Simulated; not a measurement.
# How settings change the result for random rock-salt alloy of LiF and LiH (64 atoms), part 2 of 3

Aim: see how far forces, energy, pressure and gap of random rock-salt alloy of LiF and LiH (64 atoms) move when the settings change, and what each change costs. A setting counts as converged where the r.m.s. difference of forces stays under 1 % of the r.m.s. force.

Kohn-Sham DFT, PBE, PAW (set soft_2), plane waves.

The cell: 32 Li, 24 H and 8 F. The host structure and its lattice constant were typed by rule, without a check against the phase diagram. Only the Γ point is sampled in the main run, in a cell whose shortest periodic width is 8 Å.

So far. Step 3 (K-mesh 2×2×2): Forces differ from the reference by 17 meV/Å r.m.s., 22 % of their size, far over a tolerance of 1 %; the energy by -13 meV/atom, the pressure by -0.51 GPa and the gap by +0.034 eV. This is the tighter run, so the reference isn't converged in this setting (nor is this run shown to be). Step 4 (Own harder PAW set (1050 eV)): Forces differ from the reference by 0.35 meV/Å r.m.s., 0.45 % of their size; the pressure by -0.029 GPa.

## (5) Functional PBE0

PBE0 mixes in a quarter of exact exchange at all ranges.

This step: Kohn-Sham DFT, PBE0, PAW (set soft_2), plane waves.

File input.yaml:

```yaml
crystal:
  lattice:
    - [8.138, 0.0, 0.0]
    - [0.0, 8.138, 0.0]
    - [0.0, 0.0, 8.138]
  atoms:
    [... the 64 atom lines of step 2 ...]
kpoints:
  mp_grid: { grid: [1, 1, 1] }
hamiltonian:
  xc: pbe0
scf:
  occupations: { method: fixed }
output:
  forces: true
  stress: true
  populations: true
  dos:
    method: { smearing: { sigma: 0.08 } }
    de: 0.1
    projected: { site_lists: { F: [F], H: [H], Li: [Li] } }
  eigenvalues: true
```

On the command line:

```
$ dft run input.yaml --threads 4 --pin off --max-ram 8192MiB --backend cpu --events-out ev --progress --plain --runs-dir out
```

Numbers of over 12 decimals in the logs are rounded to 6 here.

The program printed:

```text
Warning: output.stress: scf.convergence.dr2_threshold = 1e-7 eV (the SCF's general default) is looser than the 1.6e-9 eV advised for a printed stress (1e-10 eV for each atom of the cell: 64, of which 16 are counted). What an SCF threshold leaves in a stress goes as its square root, and in the free energy as the threshold itself, and one threshold admits the most on a small cell: [...]
Warning: output.stress: scf.exx.energy_threshold = 1e-6 eV is looser than the 1.6e-7 eV advised for a stress under a hybrid functional (1e-8 eV for each atom of the cell: 64, of which 16 are counted). Every SCF of the exchange loop can meet its threshold on dr2 while the loop round them stops early: [...]
[...]
davidson cushion auto → on  (no smearing: the cushion is to keep the highest requested band from converging to the state above it; pin scf.eigensolver.cushion to override)
Crystal: 64 atoms, lattice volume = 538.956 Å³
Basis set: ecut = 420 eV, 10443 PW (Γ), exchange–correlation on 120×120×120 points (8 copies of the dense FFT grid, shifted against one another)
Bands: 152, of which v1, the nominal top of the filled ones, is band 88 counted from 1 (87 counted from 0)
Symmetry: 1 space group operations
[...]
k-points: 1
[...]
SCF iter   1: F=—  HF=-13440.914133 eV  |F-HF|=—  |Δ(HF+E_count)|=         —  Δρ=2.37e-3  dr2=3.91e-2  ethr=1.77e-3  ⟨swp⟩=10.0  Hψ=1062  notcnv=0  reapply=1
[...]
SCF iter   3: F=-13440.908451 eV  HF=-13440.908936 eV  |F-HF|=4.85e-4  |Δ(HF+E_count)|=   3.45e-4  Δρ=5.87e-4  dr2=1.49e-3  ethr=3.73e-6  ⟨swp⟩=4.0  Hψ=418  notcnv=0
SCF 1 stopped early in 3 iterations: F = -13440.908451 eV  dr2 = 1.49e-3
[...]
Exchange kernel: α = 0.2500, full range, Wigner–Seitz truncation, v(0) = 2269.7511 eV·Å³, q-mesh 1×1×1, nearest image of the exchange supercell L = 8.14 Å, pair-density grid 40×40×40, without the augmentation charges, whose exchange is taken in its separable form (sized by the pseudopotential files, 54×54×54 at the most)
Frozen-core exchange: fock
SCF iter   1: F=—  HF=-13446.046869 eV  |F-HF|=—  |Δ(HF+E_count)|=         —  Δρ=4.45e-3  dr2=1.10e-1  ethr=8.49e-6  ⟨swp⟩=8.0  Hψ=705  notcnv=0
[...]
SCF iter   5: F=—  HF=-13446.058902 eV  |F-HF|=—  |Δ(HF+E_count)|=   1.23e-3  Δρ=3.26e-4  dr2=4.33e-4  ethr=3.17e-7  ⟨swp⟩=4.0  Hψ=444  notcnv=0
SCF iter   6: F=-13446.058797 eV  HF=-13446.058782 eV  |F-HF|=1.43e-5  |Δ(HF+E_count)|=   1.19e-4  Δρ=5.01e-5  dr2=1.08e-5  ethr=2.23e-7  ⟨swp⟩=3.0  Hψ=378  notcnv=0
SCF 2 stopped early in 6 iterations: F = -13446.058797 eV  dr2 = 1.08e-5
  Residual-converged pass: ⟨swp⟩=4.0  Hψ=360  notcnv=0  max |occ|·‖R‖ = 6.4e-6 eV (tolerance 6.7e-6 eV)  dr2=1.09e-5  dr2_onsite=1.07e-6  max |Δocc| = 0.0e0
[...]
hybrid outer 1: dexx = +5.064e-2 eV, tail = 6.98e-5 eV
[...]
Frozen-core exchange: fock
SCF iter   1: F=—  HF=-13446.059522 eV  |F-HF|=—  |Δ(HF+E_count)|=         —  Δρ=3.05e-5  dr2=4.83e-6  ethr=1.98e-7  ⟨swp⟩=4.0  Hψ=366  notcnv=0
[...]
SCF iter   4: F=-13446.059523 eV  HF=-13446.059523 eV  |F-HF|=4.24e-10  |Δ(HF+E_count)|=   8.08e-8  Δρ=1.95e-6  dr2=7.19e-9  ethr=7.45e-11  ⟨swp⟩=4.0  Hψ=435  notcnv=0
SCF 3 converged in 4 iterations: F = -13446.059523 eV  dr2 = 7.19e-9
[...]
hybrid outer 2: dexx = +1.492e-6 eV, tail = 3.10e-8 eV, Δε = 2.53e-3 eV (about 6.00e-5 eV left of the loop's levels), ΔF = 2.30e-3 eV/Å (tail 2.28e-4)
hybrid SCF converged: 2 outer / 10 inner (+3 warm-up), last move |dexx| = 1.49e-6 eV, tail = 3.10e-8 eV
Stability not checked: this state was not tested for a lower state beside it, because the functional holds exact exchange (a hybrid, or Hartree-Fock), whose exchange loop this test does not read (fock_operator; see scf.lower_state_search)
Free energy (F): -13446.059523 eV
Frozen-core exchange: fock
[...]
Internal energy: -13446.059523 eV  (E = F + TS)
E sigma→0 (E₀):  -13446.059523 eV
Fermi energy:    0.251292 eV
[...]
Σ components = -13446.059523   (vs F -13446.059523, Δ=0.00e0)
--- Forces (eV/Å), atoms counted from 1 ---
  atom   1  Li     0.06097243    -0.01287776    -0.05124707
  atom   2  H     -0.01205996     0.00106784     0.05997462
  atom   3  Li     0.01986008     0.15940973     0.10881916
  atom   4  F      0.06151135    -0.06970978     0.01242804
[...]
atom  64  H     -0.05467632     0.03787729    -0.08780105
  max |Σ_I F_I| component: 1.41e-4 eV/Å
--- Stress (GPa, compression-positive) ---
       -1.416779       0.013034      -0.000592
        0.013034      -1.660062      -0.052642
       -0.000592      -0.052642      -1.387137
  P = ⅓ Tr σ = -1.4880 GPa (-14.880 kbar)
--- Band table (eV) ---
[...]
--- Löwdin populations: 64 sites ---
  site symbol       q [e]
     0     Li      2.3823
     1      H      1.5799
     2     Li      2.2861
[...]
63      H      1.5876
  spilling = 0.007700 (of n_electrons = 176.000000)
```

Run time: 24 s. Hardware: 4 threads of Arm Neoverse V2, shared host; peak memory 1 GiB; 84 s of CPU time.

The program notes that the exchange threshold is loose for the stress and the SCF threshold is loose for the stress.

Forces differ from the reference by 23 meV/Å r.m.s., 30 % of their size; the pressure by -1.1 GPa and the gap by +1.9 eV.

## (6) Functional r2SCAN (500 eV)

The meta-GGA r2SCAN uses the kinetic energy density as well as the density and its gradient. Besides, the cutoff goes from 420 to 500 eV.

This step: Kohn-Sham DFT, r2SCAN, PAW (set soft_2), plane waves.

input.yaml, as its differences from that of step 5:

```diff
@@ -10,3 +10,3 @@
 hamiltonian:
-  xc: pbe0
+  xc: r2scan
 scf:
```

The program printed:

```text
[...]
Crystal: 64 atoms, lattice volume = 538.956 Å³
Basis set: ecut = 500 eV, 13613 PW (Γ), exchange–correlation on 240×240×240 points (64 copies of the dense FFT grid, shifted against one another)
Bands: 152, of which v1, the nominal top of the filled ones, is band 88 counted from 1 (87 counted from 0)
Symmetry: 1 space group operations
[...]
k-points: 1
[...]
SCF iter   1: F=—  HF=-13471.959645 eV  |F-HF|=—  |Δ(HF+E_count)|=         —  Δρ=6.15e-3  dr2=1.91e-1  dr2_τ=2.88e-1  ethr=1.77e-3  ⟨swp⟩=5.0  Hψ=525  notcnv=0  defer=60
[...]
SCF iter   7: F=—  HF=-13473.181789 eV  |F-HF|=—  |Δ(HF+E_count)|=   2.33e-6  Δρ=1.46e-5  dr2=9.12e-7  dr2_τ=3.92e-8  ethr=3.14e-9  ⟨swp⟩=2.0  Hψ=152  notcnv=0  defer=58
SCF iter   8: F=-13473.181789 eV  HF=-13473.181789 eV  |F-HF|=4.55e-9  |Δ(HF+E_count)|=   7.91e-8  Δρ=3.32e-6  dr2=5.89e-8  dr2_τ=1.75e-9  ethr=5.68e-11  ⟨swp⟩=17.0  Hψ=1357  notcnv=0
SCF 1 converged in 8 iterations: F = -13473.181789 eV  dr2 = 5.89e-8
[...]
SCF converged after 8 iterations
Free energy (F): -13473.181789 eV
[...]
Internal energy: -13473.181789 eV  (E = F + TS)
E sigma→0 (E₀):  -13473.181789 eV
Fermi energy:    1.102364 eV
[...]
Σ components = -13473.181789   (vs F -13473.181789, Δ=0.00e0)
--- Forces (eV/Å), atoms counted from 1 ---
  atom   1  Li     0.06134653    -0.01391448    -0.05220868
  atom   2  H     -0.00556746     0.00708838     0.06061359
  atom   3  Li     0.01305859     0.16342562     0.11247115
  atom   4  F      0.06617170    -0.06856075     0.01443327
[...]
atom  64  H     -0.04874003     0.03213044    -0.07394580
  max |Σ_I F_I| component: 3.01e-3 eV/Å
--- Stress (GPa, compression-positive) ---
       -1.337969       0.011736      -0.000882
        0.011736      -1.551071      -0.054429
       -0.000881      -0.054428      -1.297142
  P = ⅓ Tr σ = -1.3954 GPa (-13.954 kbar)
--- Band table (eV) ---
[...]
--- Löwdin populations: 64 sites ---
  site symbol       q [e]
     0     Li      2.3753
     1      H      1.5898
     2     Li      2.2835
[...]
63      H      1.5972
  spilling = 0.007391 (of n_electrons = 176.000000)
```

The job ended after 11 s (4 threads; peak memory 1.3 GiB; 40 s of CPU time).

Forces differ from the reference by 25 meV/Å r.m.s., 33 % of their size; the pressure by -0.97 GPa and the gap by +0.66 eV.

## (7) Functional HSE06

HSE06 mixes in a quarter of exact exchange at short range, which counters self-interaction, at a higher cost.

This step: Kohn-Sham DFT, HSE06, PAW (set soft_2), plane waves.

input.yaml, as its differences from that of step 6:

```diff
@@ -10,3 +10,3 @@
 hamiltonian:
-  xc: r2scan
+  xc: hse06
 scf:
@@ -18,3 +18,3 @@
   dos:
-    method: { smearing: { sigma: 0.08 } }
+    method: { smearing: { sigma: 0.15 } }
     de: 0.1
```

The program printed:

```text
[...]
exact exchange: scf.exx.singularity resolves to wigner_seitz, which cuts the screened interaction at the faces of the exchange supercell's Wigner-Seitz cell, so that each pair interacts once, at the shortest of its separations (the periodic images that this leaves out come, [...]
[...]
Crystal: 64 atoms, lattice volume = 538.956 Å³
Basis set: ecut = 420 eV, 10443 PW (Γ), exchange–correlation on 120×120×120 points (8 copies of the dense FFT grid, shifted against one another)
Bands: 152, of which v1, the nominal top of the filled ones, is band 88 counted from 1 (87 counted from 0)
Symmetry: 1 space group operations
[...]
k-points: 1
[...]
SCF iter   1: F=—  HF=-13440.914031 eV  |F-HF|=—  |Δ(HF+E_count)|=         —  Δρ=2.38e-3  dr2=3.92e-2  ethr=1.77e-3  ⟨swp⟩=10.0  Hψ=1062  notcnv=0  reapply=1
[...]
SCF iter   3: F=-13440.908326 eV  HF=-13440.908810 eV  |F-HF|=4.84e-4  |Δ(HF+E_count)|=   3.35e-4  Δρ=5.87e-4  dr2=1.50e-3  ethr=3.74e-6  ⟨swp⟩=4.0  Hψ=418  notcnv=0
SCF 1 stopped early in 3 iterations: F = -13440.908326 eV  dr2 = 1.50e-3
[...]
Exchange kernel: α = 0.2500, screened, ω = 0.2079 Å⁻¹, Wigner–Seitz truncation, v(0) = 789.3984 eV·Å³, q-mesh 1×1×1, nearest image of the exchange supercell L = 8.14 Å, pair-density grid 40×40×40, without the augmentation charges, whose exchange is taken in its separable form (sized by the pseudopotential files, 54×54×54 at the most)
Frozen-core exchange: fock
SCF iter   1: F=—  HF=-13443.860729 eV  |F-HF|=—  |Δ(HF+E_count)|=         —  Δρ=4.79e-3  dr2=1.29e-1  ethr=8.50e-6  ⟨swp⟩=8.0  Hψ=702  notcnv=0
[...]
SCF iter   6: F=—  HF=-13443.855576 eV  |F-HF|=—  |Δ(HF+E_count)|=   9.66e-4  Δρ=2.83e-4  dr2=2.80e-4  ethr=8.71e-9  ⟨swp⟩=5.0  Hψ=538  notcnv=0
SCF iter   7: F=-13443.855472 eV  HF=-13443.855488 eV  |F-HF|=1.66e-5  |Δ(HF+E_count)|=   8.75e-5  Δρ=1.90e-5  dr2=5.60e-6  ethr=8.71e-9  ⟨swp⟩=4.0  Hψ=532  notcnv=0
SCF 2 stopped early in 7 iterations: F = -13443.855472 eV  dr2 = 5.60e-6
[...]
hybrid outer 1: dexx = +3.753e-2 eV, tail = 4.65e-5 eV
[...]
Frozen-core exchange: fock
SCF iter   1: F=—  HF=-13443.856125 eV  |F-HF|=—  |Δ(HF+E_count)|=         —  Δρ=4.17e-5  dr2=6.62e-6  ethr=1.32e-7  ⟨swp⟩=5.0  Hψ=376  notcnv=0
[...]
SCF iter   4: F=-13443.856124 eV  HF=-13443.856124 eV  |F-HF|=5.03e-9  |Δ(HF+E_count)|=   1.14e-8  Δρ=1.27e-6  dr2=5.54e-9  ethr=2.51e-11  ⟨swp⟩=4.0  Hψ=413  notcnv=0
SCF 3 converged in 4 iterations: F = -13443.856124 eV  dr2 = 5.54e-9
[...]
Free energy (F): -13443.856124 eV
Frozen-core exchange: fock
[...]
Internal energy: -13443.856124 eV  (E = F + TS)
E sigma→0 (E₀):  -13443.856124 eV
Fermi energy:    0.642060 eV
[...]
Σ components = -13443.856124   (vs F -13443.856124, Δ=1.82e-12)
--- Forces (eV/Å), atoms counted from 1 ---
  atom   1  Li     0.06115907    -0.01249691    -0.05132806
  atom   2  H     -0.01308137     0.00079674     0.05969407
  atom   3  Li     0.02009259     0.15867341     0.10708251
  atom   4  F      0.06077384    -0.06985835     0.01203077
[...]
atom  64  H     -0.05520459     0.03815229    -0.08826374
  max |Σ_I F_I| component: 6.81e-4 eV/Å
--- Stress (GPa, compression-positive) ---
       -1.440113       0.013168      -0.000874
        0.013168      -1.682989      -0.052573
       -0.000874      -0.052573      -1.409860
  P = ⅓ Tr σ = -1.5110 GPa (-15.110 kbar)
--- Band table (eV) ---
[...]
--- Löwdin populations: 64 sites ---
  site symbol       q [e]
     0     Li      2.3825
     1      H      1.5800
     2     Li      2.2858
[...]
63      H      1.5876
  spilling = 0.007688 (of n_electrons = 176.000000)
```

The job ended after 25 s (4 threads; peak memory 1 GiB; 87 s of CPU time).

Forces differ from the reference by 22 meV/Å r.m.s., 29 % of their size; the pressure by -1.1 GPa and the gap by +1.1 eV.

Read from the output:

| Item | Value |
| --- | --- |
| free energy | -13443.8561 eV |
| free energy per atom | -210.0603 eV/atom |
| SCF cycles | 14 |
| pressure | -1.511 GPa |
| r.m.s. force component | 0.08557 eV/Å |
| longest force | 0.2896 eV/Å |
| Fermi energy | 0.6421 eV |
| gap (highest filled to lowest empty level) | 5.259 eV |
| spilling of the projection | 0.007688 |

Length of the force by element:

```csv
element,coordination,atoms,mean length of the force (eV/Å),spread,least,most
F,all,8,0.136,0.0343,0.086,0.198
H,all,24,0.124,0.0514,0.016,0.201
Li,all,32,0.149,0.0568,0.0328,0.290
```

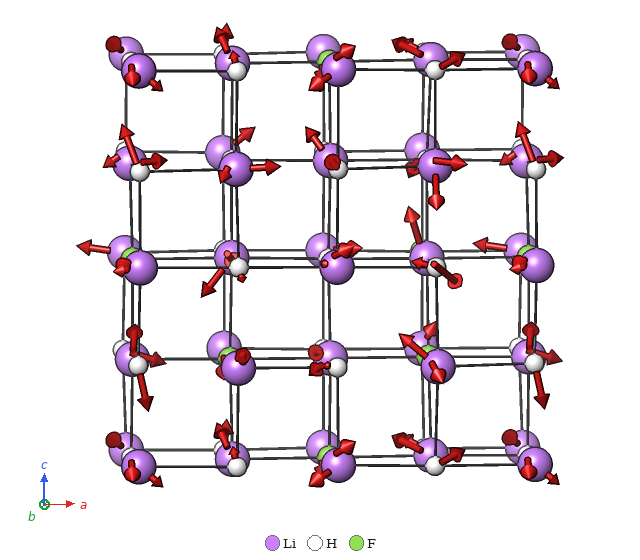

Forces as arrows; the longest in the cell is 0.290 eV/Å. Drawn is a slice 4 Å thick, seen along the normal of the ac plane.

Löwdin charges by element (they lack the spilled electrons, 0.021 e an atom on average):

```csv
element,coordination,atoms,mean charge (e),spread,least,most
F,all,8,-0.763,0.0017,-0.766,-0.761
H,all,24,-0.585,0.0066,-0.596,-0.573
Li,all,32,0.671,0.0303,0.618,0.730
```

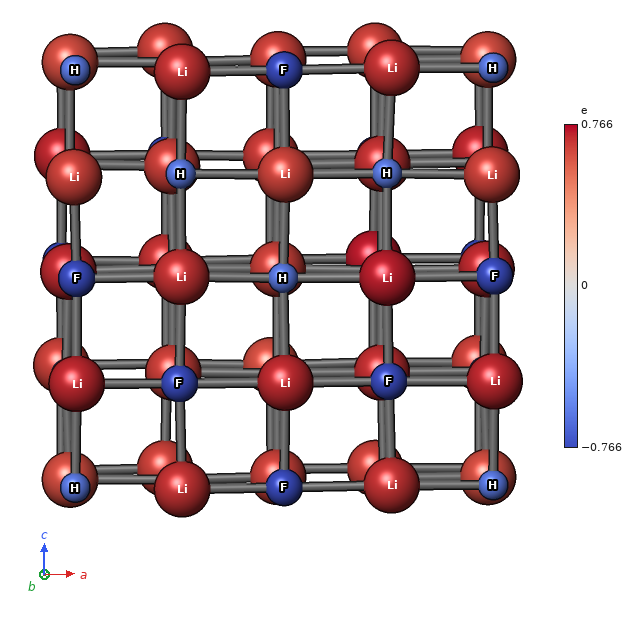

Atoms coloured by Löwdin charge. Drawn is a slice 4 Å thick, seen along the normal of the ac plane.

Charge against the make-up of the first shell:

```csv
F neighbours of Li,atoms,mean charge (e)
0,4,0.621
1,14,0.657
2,8,0.688
3,6,0.718
```

Density of states as counts of states in windows of 1 eV (from the Fermi level), total and the larger projections:

```csv
from (eV),to (eV),total,F p,H s,Li s
-14,-7,0.0,0.0,0.0,0.0
-7,-6,16.5,14.3,0.7,1.3
-6,-5,30.7,27.8,1.0,1.6
-5,-4,2.8,1.8,0.4,0.6
-4,-3,7.7,1.2,4.0,2.4
-3,-2,20.7,1.3,16.0,2.9
-2,-1,7.4,0.3,6.0,0.8
-1,0,9.1,0.0,8.5,0.4
0,1,1.0,0.0,1.0,0.0
1,5,0.0,0.0,0.0,0.0
```

With fixed occupations the program's Fermi level is the highest filled level; weight inside the gap is the broadening of levels at its edges.

Between -26 and -14 eV lie 16 more states.

The stored curve holds about 112 of the 176 electrons; the rest, give or take the few that broadening carries across the Fermi level, lie in deeper levels below its range.

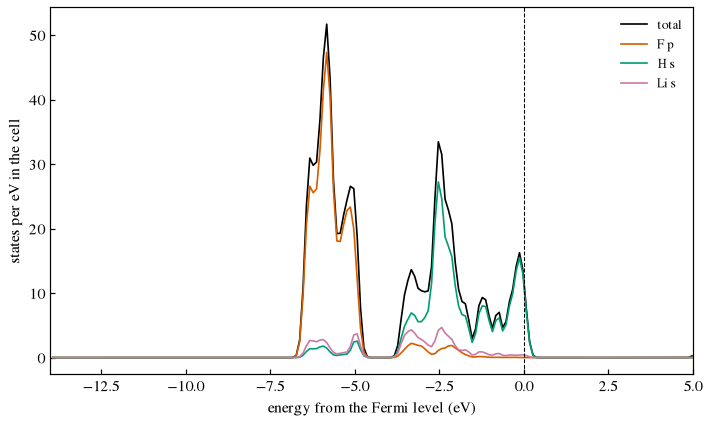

Total and projected density of states, with the broadening of the input.

The levels nearest the highest filled one (over half full), pooled over k-points and spins:

```csv
level less the highest filled one (eV),occupation
-1.11,2
-0.769,2
-0.429,2
-0.220,2
-0.127,2
0,2
5.26,0
5.33,0
5.41,0
6.19,0
6.32,0
6.37,0
```

## (8) Cutoff 250 eV

The basis is cut, and this run measures the price in accuracy. It goes from 420 to 250 eV.

This step: Kohn-Sham DFT, PBE, PAW (set soft_2), plane waves.

input.yaml, the sections that differ from step 7:

```yaml
hamiltonian:
  xc: pbe
output:
  forces: true
  stress: true
  populations: true
  dos:
    method: { smearing: { sigma: 0.1 } }
    de: 0.1
    projected: { site_lists: { F: [F], H: [H], Li: [Li] } }
  eigenvalues: true
basis:
  ecutwfc: "250 eV"
# crystal, kpoints, scf: as in step 7
```

The program printed:

```text
Warning: basis.ecutwfc = 250 eV is below the records' recommended 420 eV, and the density's cutoff is lower with it unless basis.ecutrho_ratio is high enough to keep the records' density cutoff: compare with a run at a higher cutoff
[...]
Crystal: 64 atoms, lattice volume = 538.956 Å³
Basis set: ecut = 250 eV, 4945 PW (Γ), exchange–correlation on 90×90×90 points (8 copies of the dense FFT grid, shifted against one another)
Bands: 152, of which v1, the nominal top of the filled ones, is band 88 counted from 1 (87 counted from 0)
Symmetry: 1 space group operations
[...]
k-points: 1
[...]
SCF iter   1: F=—  HF=-13418.617239 eV  |F-HF|=—  |Δ(HF+E_count)|=         —  Δρ=4.32e-2  dr2=2.91e0  ethr=1.77e-3  ⟨swp⟩=5.0  Hψ=499  notcnv=0  defer=61
[...]
SCF iter   9: F=-13417.841958 eV  HF=-13417.841958 eV  |F-HF|=8.89e-10  |Δ(HF+E_count)|=   8.00e-8  Δρ=1.40e-6  dr2=7.88e-9  ethr=5.68e-11  ⟨swp⟩=2.0  Hψ=305  notcnv=0
SCF 1 converged in 9 iterations: F = -13417.841958 eV  dr2 = 7.88e-9
[...]
SCF converged after 9 iterations
Free energy (F): -13417.841958 eV
[...]
Internal energy: -13417.841958 eV  (E = F + TS)
E sigma→0 (E₀):  -13417.841958 eV
Fermi energy:    1.438668 eV
[...]
--- Forces (eV/Å), atoms counted from 1 ---
  atom   1  Li     0.05622083    -0.01252392    -0.05063949
  atom   2  H     -0.00780327     0.00205257     0.05450791
  atom   3  Li     0.03561049     0.15093470     0.09513277
  atom   4  F      0.04201180    -0.05995622     0.00867907
  atom   5  Li     0.02260679     0.07240239     0.05269177
  atom   6  H      0.04070445     0.01185741    -0.17067548
  atom   7  Li    -0.04486326     0.08868252     0.09335905
  atom   8  H      0.00194467    -0.14593617    -0.07825486
  atom   9  Li    -0.06836793    -0.02321881    -0.00761424
  atom  10  H      0.01094769    -0.01744939    -0.03621333
  atom  11  Li     0.11885267     0.06594565    -0.00271043
  atom  12  H     -0.03969307    -0.03371104    -0.07529505
  atom  13  Li     0.14161712    -0.03446665     0.01150480
  atom  14  H     -0.06326498     0.03858776     0.17487144
[...]
atom  63  Li     0.14437889    -0.16124049     0.04099332
  atom  64  H     -0.04771724     0.03303465    -0.08603314
  max |Σ_I F_I| component: 8.01e-4 eV/Å
--- Stress (GPa, compression-positive) ---
       -0.791930       0.011635      -0.005050
        0.011635      -1.016875      -0.093664
       -0.005050      -0.093664      -0.666503
  P = ⅓ Tr σ = -0.8251 GPa (-8.251 kbar)
--- Band table (eV) ---
[...]
--- Löwdin populations: 64 sites ---
  site symbol       q [e]
     0     Li      2.3941
     1      H      1.5651
     2     Li      2.2935
[...]
63      H      1.5734
  spilling = 0.007356 (of n_electrons = 176.000000)
```

Wall time 1.8 s (4 threads); peak memory 0.39 GiB.

The program notes that the cutoff lies under the one recommended for these potentials.

Forces differ from the reference by 26 meV/Å r.m.s., 34 % of their size, far over a tolerance of 1 %; the energy by +360 meV/atom, the pressure by -0.40 GPa and the gap by -0.023 eV. The setting is coarser than the default on purpose.

## (9) The ladder side by side

Each row is set against the plane-wave reference (Kohn-Sham DFT, PBE, PAW (set soft_2), plane waves; r.m.s. force component 0.0763 eV/Å). Energies are set beside the reference only for runs with its functional, potentials and electron count. The program adds a Pulay correction for the finite basis to its stress, so pressure follows the cutoff otherwise than in a code without one. Times are for 4 threads of Arm Neoverse V2, shared host. The reference's time includes grids, which some other runs skip.

```csv
run,"Δ force, r.m.s. (meV/Å)",share of r.m.s. force (%),Δ energy (meV/atom),Δ pressure (GPa),Δ gap (eV),cycles,time,host memory (GiB)
reference,-,-,-,-,-,8,2.8 s,0.57
k-mesh 2×2×2,16.9,22.1,-12.9,-0.506,0.0339,8,17 s,2.1
own harder PAW set (1050 eV),0.346,0.454,-,-0.0289,-0.0024,12,11 s,1.5
functional PBE0,22.8,29.9,-,-1.06,1.90,13,24 s,1.0
functional r2SCAN (500 eV),24.8,32.5,-,-0.972,0.661,8,11 s,1.3
functional HSE06,22.0,28.9,-,-1.09,1.14,14,25 s,1.0
cutoff 250 eV,25.7,33.7,360,-0.401,-0.0227,9,1.8 s,0.39
```

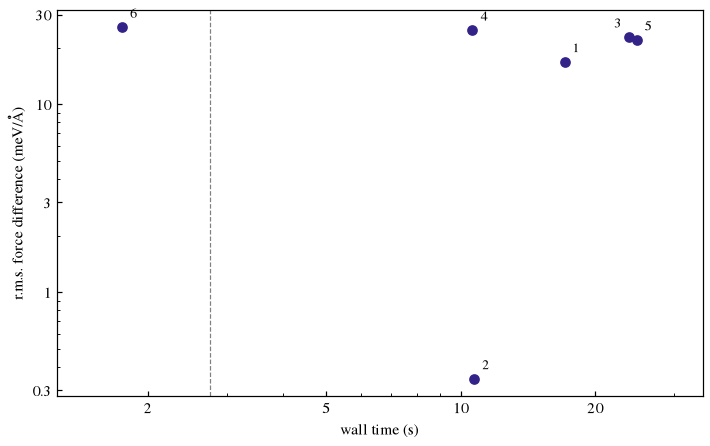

Force difference from the reference against wall time; the dashed line marks the reference's time. Points: 1 k-mesh 2×2×2; 2 own harder PAW set (1050 eV); 3 functional PBE0; 4 functional r2SCAN (500 eV); 5 functional HSE06; 6 cutoff 250 eV.

[end of part 2 of 3]

[Logs are printed without paths, hosts, clocks, repeated set-up lines and the standing remarks that a program may print on its own settings, such as how far it seeks lower states.]

[Hosts, paths, dates, database ids (printed as entryN), source tags and the programs' standing remarks are cut or masked in the printed files.]
